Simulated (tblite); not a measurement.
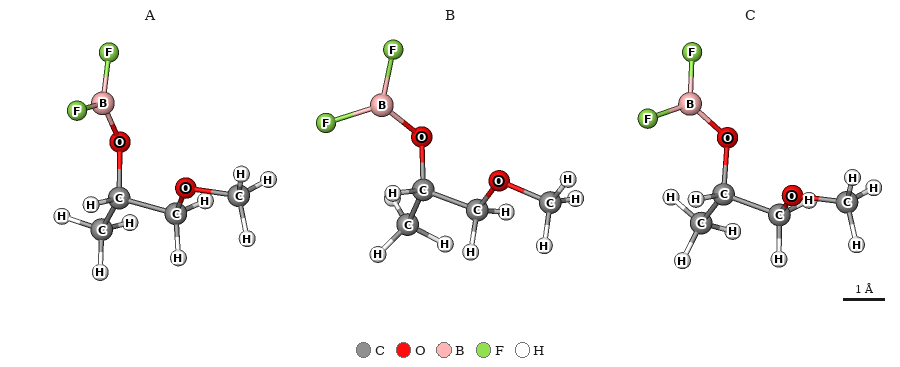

3 geometries from one relaxation of C$_{4}$H$_{9}$BF$_{2}$O$_{2}$, in shuffled order. A ball-and-stick model, seen at a tilt.

Method: GFN2-xTB geometry optimisation, gas phase in tblite 0.8.0. 

Q: Put them in the order of the run, from the start to the converged end.

A: B, C, A. They are steps 0, 43, 161, at +1.877 eV, +0.082 eV relative to the last. An F atom moves most after the best rigid fit: 1.77 Å. Largest moves by element: F 1.77 Å, H 0.94 Å, B 0.52 Å, O 0.38 Å, C 0.37 Å. Near-neighbour distances that change, for instance: B–O 1.477 → 1.316 Å, B–F 1.451 → 1.322 Å, C–O 1.385 → 1.426 Å, C–C 1.501 → 1.531 Å. Among the angles between lasting bonds that change: C–O–B 111.0° → 124.6°, C–C–O 115.9° → 107.7°, O–B–F 117.7° → 125.2°. Groups turn about C–C by about 45°, B–O by about 40°, C–O by about 20°. The energy falls by 1.877 eV in 161 geometry steps. Cost: 1.7 s on 1 thread of Arm Neoverse N1, with other jobs on the host.
